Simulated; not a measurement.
## AlP monolayer: optical mode 2 E' single part against strain, fitted and tested on a withheld row

System: AlP monolayer, 1 Al and 1 P in the cell. From the study “AlP monolayer under uniaxial strain along a, the zigzag direction, with the width clamped”.

Method: DFT PBE, scalar-relativistic, plane waves, PAW; PAW set soft_1. Settings shared by all rows: cutoff 420 eV, 9×9×1 k-mesh. The width is clamped, so the contraction across the strain that a free sheet shows is left out. These are harmonic frequencies at zero temperature: anharmonic shifts, linewidths and thermal expansion are left out. The starting cell was built on a prototype and not taken from a measurement. Only the zone centre was solved, so an instability at another wavevector cannot show here. In a sheet the LO-TO splitting vanishes at the zone centre, so no such term is missing here.

Optical modes are counted from below at rest and tracked from member to member by their patterns, and modes that stay within 0.3 cm⁻¹ of each other stand once; imaginary frequencies occur in the series; the cell is clamped and the atoms are relaxed.

Results; the value marked ? is withheld:

```
strain (%)  optical mode 2 E' single part (cm⁻¹)
        -3                                556.28
        -2                                545.95
        -1                                535.13
         0                                523.84
         1                                512.08
         2                                     ?
         3                                487.34
         4                                474.40
         5                                461.14
```

What optical mode 2 E' single part should the row at strain = 2 % hold? Fit a suitable law to the other rows.

**Law.** A mode that keeps its pattern shifts smoothly with strain, linearly at first; a cubic holds the slope and its change. In symbols, ω = c0 + c1 x + c2 x² + c3 x³, x in %, with optical mode 2 E' single part in cm⁻¹.

**Fit.** Least squares on 8 rows gives c0 = 523.832, c1 = -11.5315, c2 = -0.22491 and c3 = 0.0046831.

```
strain (%)  computed      fit  computed − fit
        -3    556.28  556.276           0.004
        -2    545.95  545.958          -0.008
        -1    535.13  535.134          -0.004
         0    523.84  523.832           0.008
         1    512.08  512.080           0.000
         3    487.34  487.340           0.000
         4    474.40  474.407          -0.007
         5    461.14  461.137           0.003
```

At zero strain the mode shifts by -11.5 cm⁻¹, or -2.2 %, for each percent of strain.

**Prediction.** At strain = 2 % the law predicts 499.907 cm⁻¹. The computed value is 499.90 cm⁻¹, within one unit of its last digit of the prediction. The row lies between fitted rows, so this is an interpolation. The miss is of the size of the rounding of the printed values.

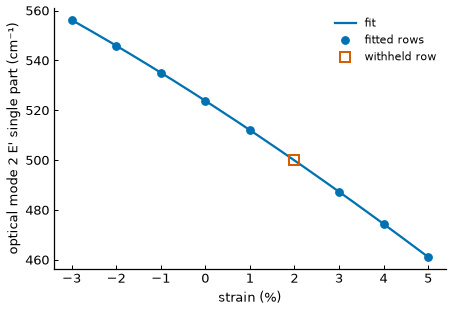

The rows, the fitted law and the withheld row.

Wall times in the study that this comes from, which may hold more runs than are used here (PBE, AlP, 2 atoms, k-mesh 9×9×1, cutoff 420 eV), all on 4 threads of Arm Neoverse V2, shared host:

| run | runs | wall time |
| --- | --- | --- |
| cell relaxation | 2 | 3.9 to 8.7 s each |
| DFPT phonons | 9 | 7.2 to 9.6 s each |
| relaxation of atoms | 8 | 7.1 to 7.8 s each |

[Logs are printed without paths, hosts, clocks, repeated set-up lines and the standing remarks that a program may print on its own settings, such as how far it seeks lower states.]

[Hosts, paths, dates, database ids (printed as entryN), source tags and the programs' standing remarks are cut or masked in the printed files.]
